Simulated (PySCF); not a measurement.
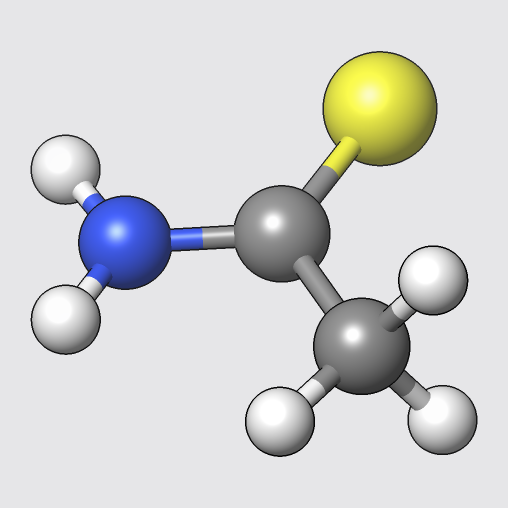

The picture shows a molecular structure as a ball-and-stick model. Colours: carbon grey, nitrogen blue, sulfur yellow, hydrogen white.

The computed structure is the end point of a PBE0-D3(BJ)/def2-SVP optimisation. No frequency run is at hand to confirm it as a minimum.

Describe the molecule.

The molecule is C2H5NS. SMILES: `CC(N)=S`. It has no ring. The point group is Cs. Coordination: 1 C tetrahedral; 1 C trigonal planar; 1 N trigonal planar.

Timing: the PBE0-D3(BJ)/def2-SVP geometry optimisation behind this (9 atoms in its input) took 9.7 s (wall time) on one thread (processor not recorded).
